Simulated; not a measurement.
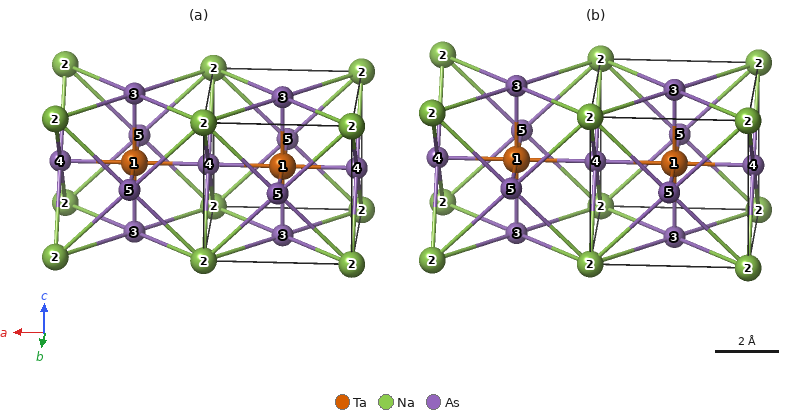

The structure of a crystal of NaTaAs3 (a generated structure, set up in Pm-3m) before (left) and after (right) a relaxation, at one scale.

Style: ball-and-stick. Shown: the cell of the calculation, repeated 2 × 1 × 1 with one cell outlined, from a free direction.

The start is a swapped structure.

The calculation used DFT, PAW plane waves, PBE. Set-up: plane-wave cutoff 420 eV; k-point mesh 7 × 7 × 7; occupations fermi dirac; smearing width 0.1 eV; no spin polarisation; cell and atoms relaxed; at most 60 steps.

**Describe what moved and what it gained.**

Over 5 accepted moves (7 points after the start) the energy falls by 224 meV per atom. All forces vanish by symmetry, so only the cell relaxes. The pressure goes from 18.97 to 0.00 GPa. At 2 points the geometry stayed and the basis and grid were re-selected for the new cell (energy shift of 1.5 meV per atom at most each time). The atoms keep their places relative to the cell (all moves are under 0.005 Å). The drawn cell changes as follows: a = b = c 4.731 → 5.041 Å (+6.6 %); the volume changes by +21.0 %. Some distances before and after: Na2–As3 3.345 → 3.565 Å, Ta1–As3 2.365 → 2.521 Å. The space group stays Pm-3m (No. 221).

Timing: the run behind this (5 atoms in its input) took 24 s of wall time on 2 threads of AMD EPYC 9R45 (Zen 5), with a peak memory of 0.54 GiB. Launch command: `dft run input.yaml --threads 2 --pin off --max-ram 2560MiB --backend cpu --events-out ev --progress --plain --runs-dir out`. The host was shared with other jobs. The program was a development build.
